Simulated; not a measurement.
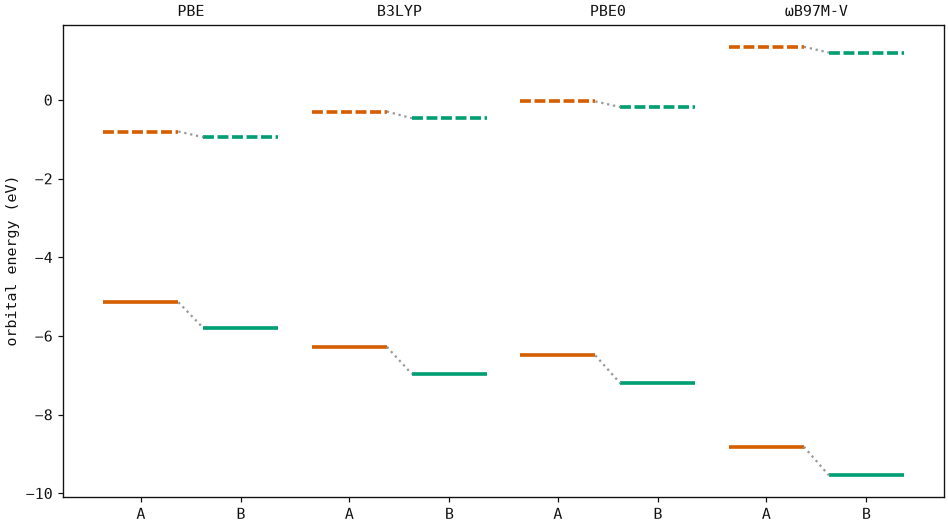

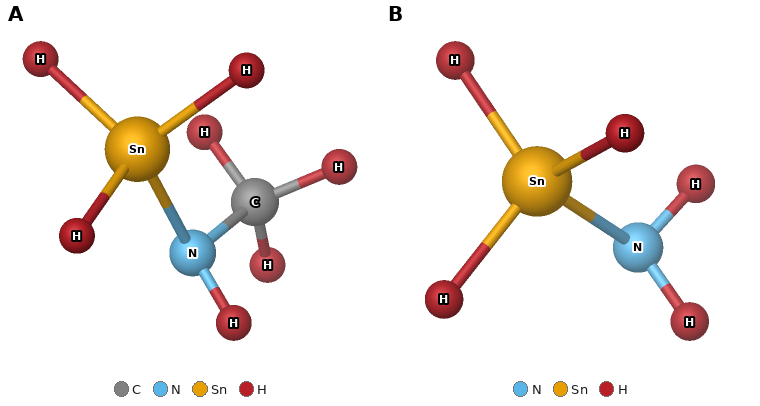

One change: A, CH₇NSn (SMILES C[NH][SnH3]), becomes B, SnNH₅ (SMILES [NH2][SnH3]). CH₃ on N is replaced by H. HOMO (solid) and LUMO (dashed) computed in def2-TZVPP at PBE0-D4/def2-TZVP geometries, both minima by their frequencies, gas phase. Empty levels above zero depend strongly on the basis.

### What does the change do to HOMO and LUMO?

PBE: the HOMO falls by 0.66 eV, the LUMO falls by 0.14 eV, and the separation goes from 4.34 to 4.85 eV. B3LYP: the HOMO falls by 0.69 eV, the LUMO falls by 0.17 eV, and the separation goes from 5.98 to 6.50 eV. PBE0: the HOMO falls by 0.71 eV, the LUMO falls by 0.14 eV, and the separation goes from 6.46 to 7.03 eV. ωB97M-V: the HOMO falls by 0.73 eV, the LUMO falls by 0.15 eV, and the separation goes from 10.17 to 10.75 eV.

### Do the functionals agree on the effect?

They agree on the direction for both levels; the HOMO shift lies between −0.73 and −0.66 eV and the LUMO shift between −0.17 and −0.14 eV, while the separations themselves differ by up to 5.9 eV between functionals.

Note: core potentials past krypton; spin-orbit coupling is left out, and with Sn it can shift these values.
